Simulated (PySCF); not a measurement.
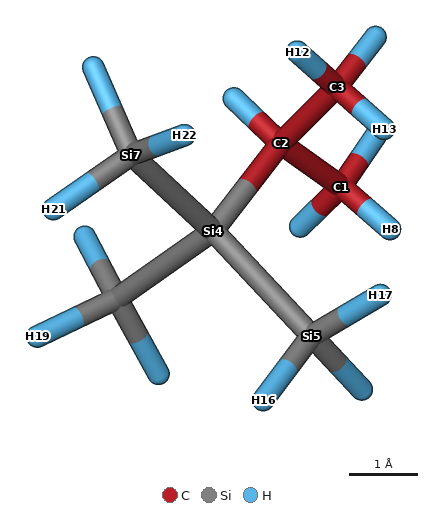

Starting structure of C$_{3}$H$_{16}$Si$_{4}$. A stick model, seen from a free direction.

The start comes from GFN2-xTB. Its atoms were then displaced at random by about 0.01 Å.

Level of theory: PBE0-D3(BJ)/def2-SVP geometry optimisation, gas phase (PySCF 2.14.0, density-fitted response routines).

```xyz
23

C     1.7417   -1.4647   -0.2500
C     1.1297   -0.0831   -0.6163
C     1.9981    1.0320   -0.0700
Si   -0.6657    0.0860   -0.0048
Si   -0.7259   -0.2806    2.3054
Si   -1.9089   -1.5514   -1.1648
Si   -1.3865    2.2494   -0.5512
H     1.7896   -1.5522    0.8222
H     1.1096   -2.2403   -0.6388
H     2.7275   -1.5471   -0.6434
H     1.1306    0.0029   -1.6990
H     1.6538    2.0133   -0.3578
H     2.0153    1.0092    1.0173
H     3.0247    0.9356   -0.4175
H    -0.3526   -1.6441    2.7188
H    -2.0742   -0.0376    2.8471
H     0.1623    0.6279    3.0741
H    -1.4521   -1.7738   -2.5300
H    -3.3202   -1.1927   -1.2584
H    -1.8985   -2.8637   -0.5085
H    -2.8751    2.3274   -0.5828
H    -0.9427    3.2463    0.3986
H    -0.9326    2.7248   -1.8875
```

Predict the outcome.

Answer. H19 moves most after the best rigid fit: 0.49 Å. Largest moves by element: H 0.49 Å, C 0.16 Å, Si 0.14 Å. Near-neighbour distances that change, for instance: Si7–H22 1.447 → 1.497 Å, Si6–H18 1.457 → 1.498 Å, C1–H10 1.065 → 1.103 Å, C1–C2 1.555 → 1.527 Å. Among the angles between lasting bonds that change: C2–Si4–Si6 106.1° → 111.2°, C2–Si4–Si7 107.3° → 111.0°, Si5–Si4–Si6 111.3° → 107.6°. After 11 geometry steps the energy has fallen by 28.0 kJ/mol. Cost: 7.6 min on 1 thread of Arm Neoverse N1 (shared host).

The structure at the end:

```xyz
23

C     1.7696   -1.4819   -0.3115
C     1.2356   -0.0790   -0.5904
C     2.1040    1.0018    0.0492
Si   -0.5962    0.0898   -0.0539
Si   -0.8329   -0.1956    2.2633
Si   -1.9410   -1.5183   -1.1065
Si   -1.4449    2.2037   -0.6109
H     1.7481   -1.7153    0.7659
H     1.1857   -2.2597   -0.8277
H     2.8166   -1.5764   -0.6454
H     1.2236    0.0812   -1.6844
H     1.7522    2.0168   -0.1928
H     2.1155    0.9112    1.1481
H     3.1484    0.9209   -0.2965
H    -0.3898   -1.5624    2.6844
H    -2.2700   -0.0305    2.6456
H    -0.0261    0.8114    3.0226
H    -1.7711   -1.4449   -2.5929
H    -3.3804   -1.2743   -0.7811
H    -1.5842   -2.9032   -0.6641
H    -2.9089    2.2660   -0.3101
H    -0.7590    3.2865    0.1626
H    -1.2470    2.4758   -2.0704
```

The end point in the same view:

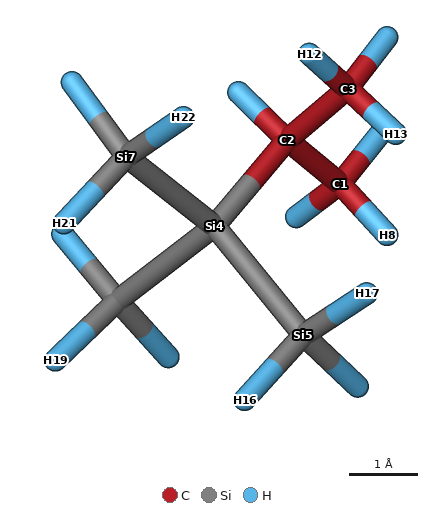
